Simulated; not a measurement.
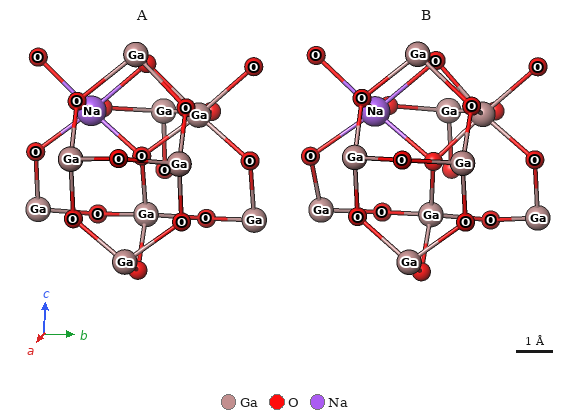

Two geometries of a defect cell of composition Ga$_{47}$O$_{72}$Na (cell charge −1), drawn at one scale. One is the start of a relaxation, the other its converged end. The picture is a ball-and-stick view of the atoms within 4.2 Å of the atom that moves most (axes of the cell of the calculation (origin shifted)), seen slightly off an axis.

Computed with DFT, PBEsol, PAW, plane waves. Set-up: plane-wave cutoff 420 eV; k-point mesh 1 × 1 × 1; mesh shifted by (0.25, 0.25, 0.25); collinear spin; atoms relaxed in a fixed cell; force threshold 0.03 eV/Å; at most 80 steps.

Which one is relaxed?

Answer. Structure B is the relaxed one. The atoms of the start lie slightly off their symmetric places, so part of the fall in energy undoes that. An O atom moves most: 0.30 Å along [1 3 −1]. Largest moves by element: O 0.30 Å, Ga 0.07 Å, Na 0.02 Å. The cell stays as it was. Near-neighbour distances that change, for instance: Na–O 1.911 → 2.190 Å, Na–O 1.934 → 2.190 Å, Na–O 2.002 → 2.204 Å, Na–O 2.064 → 2.263 Å. Bond angles that change, for instance: O–Ga–O 80.4° → 92.7°, Ga–O–Na 122.6° → 111.6°, O–Ga–O 103.3° → 95.3°. After 5 geometry steps the energy has fallen by 2.895 eV per cell of the calculation. Largest force component: 2.9 eV/Å at the start, 0.021 eV/Å at the end. Cost: 11 s on 1 × NVIDIA GB200 with 8 threads of Arm Neoverse-V2, peak memory 2.3 GiB.

Limits of the set-up: the cell is charged, on a uniform background, and energies carry no finite-size correction.
